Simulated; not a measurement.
BClO (SMILES O=BCl): methods side by side

The species is BClO (3 atoms), meant as a singlet with charge 0. SMILES: `O=BCl`. The shape is that of a GFN2-xTB optimisation.

```xyz
3

O     1.0196    0.6062    0.6270
B     0.1131    0.0666    0.0695
Cl   -1.1326   -0.6728   -0.6965
```

Each level gives the energy change with the O1–B2 bond stretched from 1.193 to 1.492 Å (eV). The values are calculated.

| level | kind | program | value (eV) | less FCI/STO-3G | CPU time (all runs) |
| --- | --- | --- | --- | --- | --- |
| HF/STO-3G (restricted) | Hartree–Fock | unnamed code | 3.38 | +1.32 | 0.18 s |
| SVWN5/STO-3G (restricted) | LDA | unnamed code | 2.00 | -0.06 | 1.1 s |
| BLYP/STO-3G (restricted) | GGA | unnamed code | 1.75 | -0.31 | 1.6 s |
| r2SCAN/STO-3G (restricted) | meta-GGA | unnamed code | 2.11 | +0.05 | 4 s |
| BHLYP/STO-3G (restricted) | global hybrid | unnamed code | 2.76 | +0.70 | 1.5 s |
| r2SCAN0/STO-3G (restricted) | hybrid meta-GGA | unnamed code | 2.51 | +0.45 | 4.1 s |
| wB97M-V/STO-3G (restricted) | range-separated hybrid | unnamed code | 2.44 | +0.38 | 24 s |
| B2PLYP/STO-3G (restricted) | double hybrid | unnamed code | 2.06 | 0.00 | 2.3 s |
| CCSD(T)/STO-3G (restricted) | coupled cluster or CI | unnamed code | 2.04 | -0.02 | 0.37 s |
| FCI/STO-3G | exact in the basis | unnamed code | 2.06 | 0.00 | 1.5 s |

FCI/STO-3G is exact within its basis and frozen core, so for wave-function methods in that basis the difference is their error; functionals converge differently with the basis, so for them it is only a difference. The first shape isn't each level's own minimum. The values span 1.75 to 3.38 eV. All rows use very small basis sets, so none should be taken for the real molecule's value. Times are those of the runs behind each value, whatever else they computed, on shared processors: orders of magnitude only.

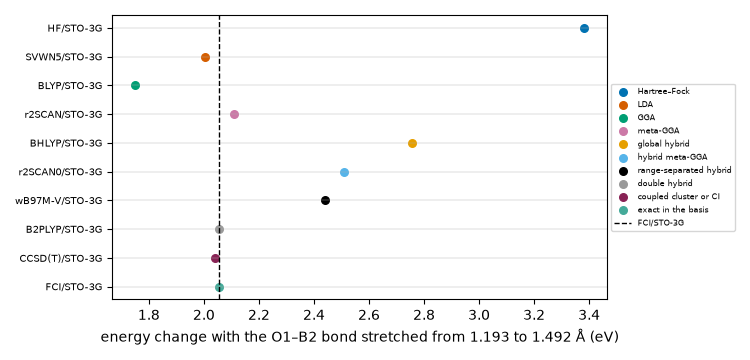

The values of the table, level by level.

Hardware for the timed runs behind this: one thread of Arm Neoverse V1. The hosts were shared with other jobs. The program was a development build.
